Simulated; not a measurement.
# Calculations on CH6FPSeSi

### Relaxation

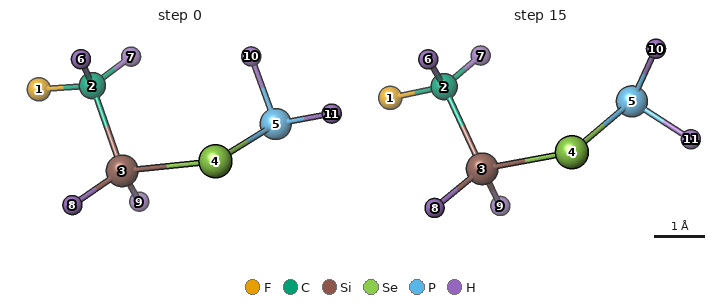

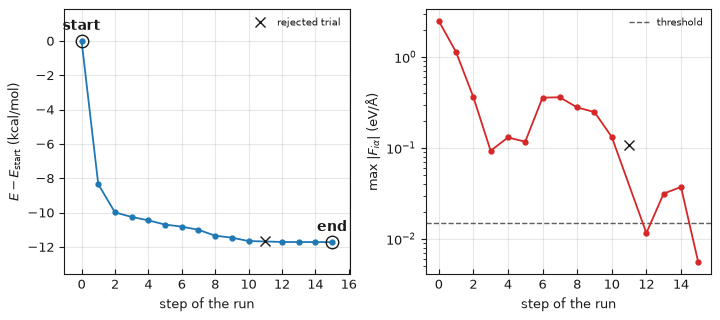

First and last geometry of a relaxation of CH6FPSeSi, with the history of the run. A ball-and-stick model, seen at a tilt.

The run was meant to prepare an end point of a later path (torsion) calculation, from a guessed geometry; whether the relaxed structure still is that end point isn't judged here.

These are results of an electronic-structure code, RKS PBE-D4/def2-SVP, not measurements.

Input file:
```yaml
crystal:
  periodic: [false, false, false]
  atoms:
    - { symbol: F, position_ang: [-1.4719, 2.2801, 0.1367] }
    - { symbol: C, position_ang: [-0.5539, 1.3875, 0.4295] }
    - { symbol: Si, position_ang: [-1.2344, -0.3202, 0.0553] }
    - { symbol: Se, position_ang: [0.4186, -1.8761, 0.6725] }
    - { symbol: P, position_ang: [1.6941, -1.3035, -1.0933] }
    - { symbol: H, position_ang: [-0.2893, 1.4823, 1.5045] }
    - { symbol: H, position_ang: [0.3795, 1.585, -0.1801] }
    - { symbol: H, position_ang: [-2.3951, -0.522, 0.8348] }
    - { symbol: H, position_ang: [-1.4956, -0.4288, -1.3233] }
    - { symbol: H, position_ang: [2.2596, -0.1498, -0.3601] }
    - { symbol: H, position_ang: [2.7538, -2.1916, -0.656] }
basis:
  gaussian: { orbitals: def2-SVP }
hamiltonian:
  xc: pbe
  dispersion: d4
relax:
  f_tol: 0.015
  max_steps: 40
output:
  orbitals: {}
```

Run as
```bash
dft run input.yaml --threads 2 --pin off --max-ram 3072MiB --backend cpu --events-out ev --progress --plain --runs-dir out
```

**Did the run converge, and what did it change?**

It converged. H10 moves most after the best rigid fit: 1.18 Å. By element the largest moves are H 1.18 Å, P 0.48 Å, F 0.31 Å, Se 0.20 Å, C 0.19 Å, Si 0.06 Å. Near-neighbour distances that change, for instance: Si3–H8 1.413 → 1.503 Å, F1–C2 1.313 → 1.395 Å, Se4–P5 2.252 → 2.312 Å, Si3–Se4 2.352 → 2.306 Å. Among the angles between lasting bonds that change: Se4–P5–H11 91.2° → 96.3°, Se4–P5–H10 91.5° → 95.8°, Se4–Si3–H8 109.8° → 105.6°. Among other motions, groups turn about Se4–P5 by about 55°. Over 14 accepted moves (15 points after the start) the energy falls by 11.7 kcal/mol. Largest force component: 2.5 eV/Å at the start, 0.0055 eV/Å at the end. The line search rejected the trial step at point 11 of the run, counted from 0. The forces were under the threshold at step 12 (counted from 0), but the run went on from there. The run took 24 s on 2 threads of Intel(R) Xeon(R) 6975P-C (Granite Rapids) (shared host), peak memory 0.21 GiB.

### Relaxation

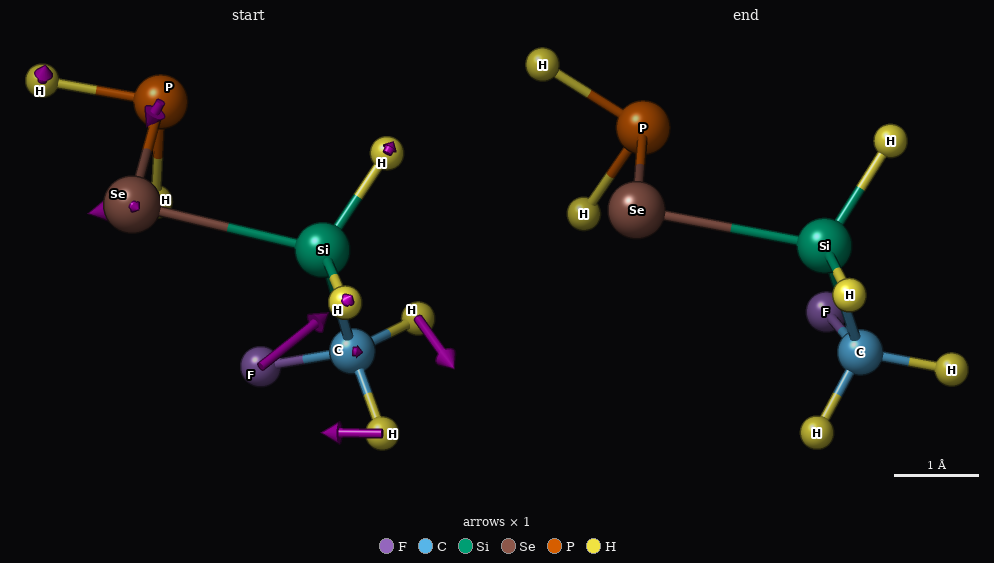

The structure of CH6FPSeSi before (left) and after (right) a relaxation, at one scale. The purple arrows give the displacements, at their true length.

The picture is a ball-and-stick view, seen from a free direction.

The run was meant to prepare an end point of a later path (torsion) calculation, from a guessed geometry; whether the relaxed structure still is that end point isn't judged here.

These are results of RKS PBE-D4/def2-SVP, not measurements.

Input file:
```yaml
crystal:
  periodic: [false, false, false]
  atoms:
    - { symbol: F, position_ang: [-1.4719, 2.2801, 0.1367] }
    - { symbol: C, position_ang: [-0.5539, 1.3875, 0.4295] }
    - { symbol: Si, position_ang: [-1.2344, -0.3202, 0.0553] }
    - { symbol: Se, position_ang: [-3.39059, -0.02706, -0.8386] }
    - { symbol: P, position_ang: [-4.20781, 0.55039, 1.1792] }
    - { symbol: H, position_ang: [-0.2893, 1.4823, 1.5045] }
    - { symbol: H, position_ang: [0.3795, 1.585, -0.1801] }
    - { symbol: H, position_ang: [-0.39962, -0.93629, -0.90342] }
    - { symbol: H, position_ang: [-1.31316, -1.06471, 1.24696] }
    - { symbol: H, position_ang: [-3.75649, 1.94839, 1.00514] }
    - { symbol: H, position_ang: [-5.51186, 0.8253, 0.60754] }
basis:
  gaussian: { orbitals: def2-SVP }
hamiltonian:
  xc: pbe
  dispersion: d4
relax:
  f_tol: 0.015
  max_steps: 40
```

Command:
```bash
dft run input.yaml --threads 2 --pin off --max-ram 3072MiB --backend cpu --events-out ev --progress --plain --runs-dir out
```

Summarise the run.

The atom that moves furthest after the best rigid fit is F1 (1.19 Å). By element the largest moves are F 1.19 Å, H 1.00 Å, P 0.40 Å, C 0.13 Å, Se 0.13 Å, Si 0.08 Å. Some distances before and after: Si3–H9 1.407 → 1.503 Å, Si3–H8 1.413 → 1.505 Å, F1–C2 1.313 → 1.397 Å, Se4–P5 2.252 → 2.320 Å. Among the angles between lasting bonds that change: Se4–P5–H10 91.5° → 97.0°, Se4–Si3–H8 109.8° → 106.6°, C2–Si3–Se4 107.1° → 109.4°. Among other motions, groups turn about C2–Si3 by about 55°, Se4–P5 by about 30°. After 13 accepted moves (16 points after the start) the energy has fallen by 14.6 kcal/mol. The largest force component goes from 2.8 to 0.015 eV/Å. The line search rejected the trial steps at points 10, 12, 14 of the run, counted from 0.

### Path

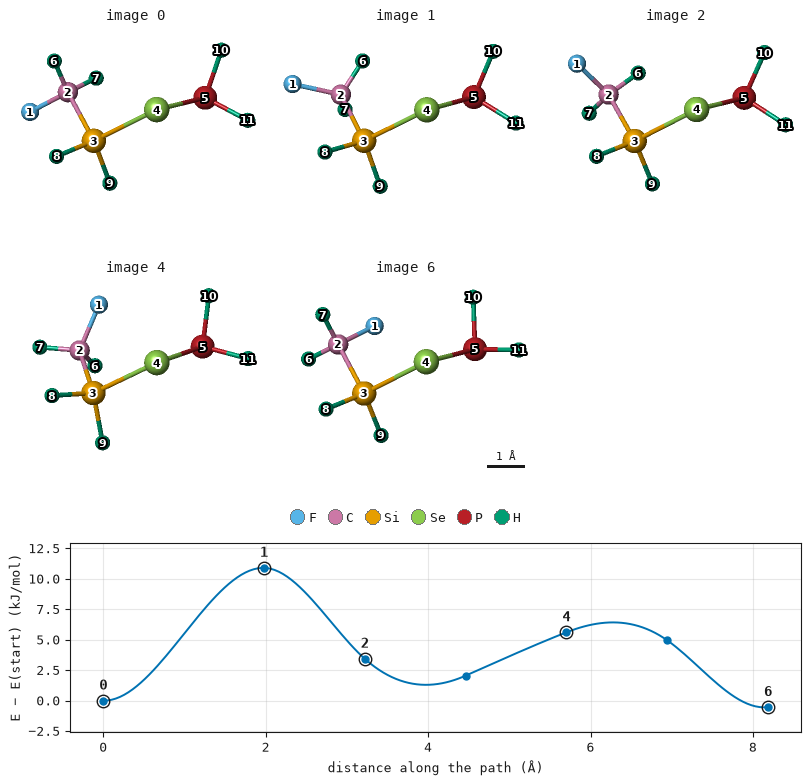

A nudged-elastic-band calculation for CH$_{6}$FPSeSi. Images are numbered from 0 (start) to 6 (end). Style: ball-and-stick. Shown at a tilt.

Computed with RKS PBE-D4/def2-SVP. Settings: 5 movable images; climbing image; force threshold 0.05 eV/Å; iteration limit 60; starting path through a guess of the saddle point.

Read off the barrier and say what moves.

Answer. The path has more than one stage, and so few images may leave a stage unresolved. No bond forms or breaks between the ends. The highest point, image 1, lies 10.9 kJ/mol above the start and 11.4 kJ/mol above the end; the end is at −0.5 kJ/mol relative to the start. The profile has 2 maxima (images 1, 4) with a dip at image 3 (+2.0 kJ/mol), so the process runs in steps. The band converged in 26 iterations. The largest component of the band force went from 430 to 0.024 eV/Å. The climbing image converged on the top of the path. Its vibrational analysis gives one imaginary mode (91i cm⁻¹), as a transition state must have.

The run took 2.8 min on 2 threads of Intel(R) Xeon(R) 6975P-C (Granite Rapids) (shared host), peak memory 0.21 GiB.
